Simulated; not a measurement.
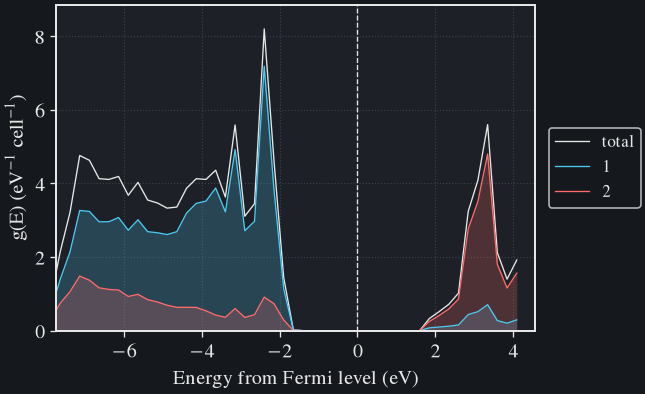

Density of states. Energies are counted from the Fermi level. The partial curves are projected on Löwdin-orthogonalised atomic shells.

System: ZrO$_{2}$, space group P1 (No. 1), 6 atoms in the cell, a distorted cell; a = 3.58 Å, b = 3.56 Å, c = 5.14 Å, α = 89.92°, β = 89.39°, γ = 90.63°.

Method: DFT with r2SCAN, PAW plane waves, no spin polarisation, 5×5×4 k mesh, 500 eV cutoff, Methfessel-Paxton smearing of 0.15 eV.

The numbered curves are projections. Which is which? The candidates: O, Zr.

Answer. 1 is O; 2 is Zr.

Is there a gap at the Fermi level, and how wide?

Answer. There is a gap; over the k points computed it is 3.50 eV.

The atoms aren't at rest in this cell (largest force 5.8 eV/Å), so the relaxed material can differ. The cell is at 101 GPa in this functional.

The run behind this (6 atoms in its input) took 39 s of wall time on 2 threads (processor not recorded). The program was a development build.
